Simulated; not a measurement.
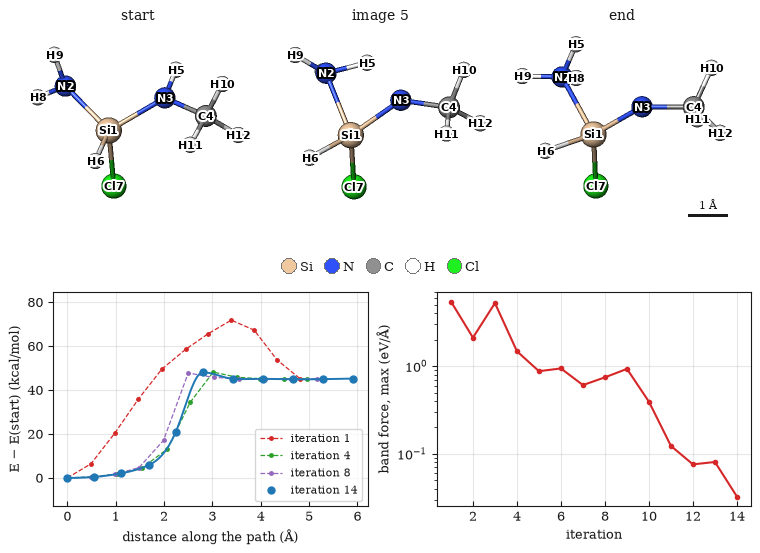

NEB run on CH₇ClN₂Si. Images are numbered from 0 (start) to 10 (end). The plot follows the band through its iterations. Style: ball-and-stick. Shown at a tilt.

The calculation used RKS PBE0-D4/def2-SVP. Set-up: 9 movable images; climbing image; force threshold 0.05 eV/Å; iteration limit 60; starting path through a guess of the saddle point.

> Judge this run.

The result is final at these settings. The band converged in 14 iterations. The largest component of the band force went from 5.5 to 0.033 eV/Å. The climbing image converged on the top of the path. Its vibrational analysis gives one imaginary mode (984i cm⁻¹), as a transition state must have. The first iteration put the highest image at 71.8 kcal/mol. The highest point, image 5, lies 48.1 kcal/mol above the start and 2.8 kcal/mol above the end; the end is at +45.2 kcal/mol relative to the start.

The run took 6.2 min on 2 threads of Arm Neoverse V2 (shared host), peak memory 0.26 GiB.
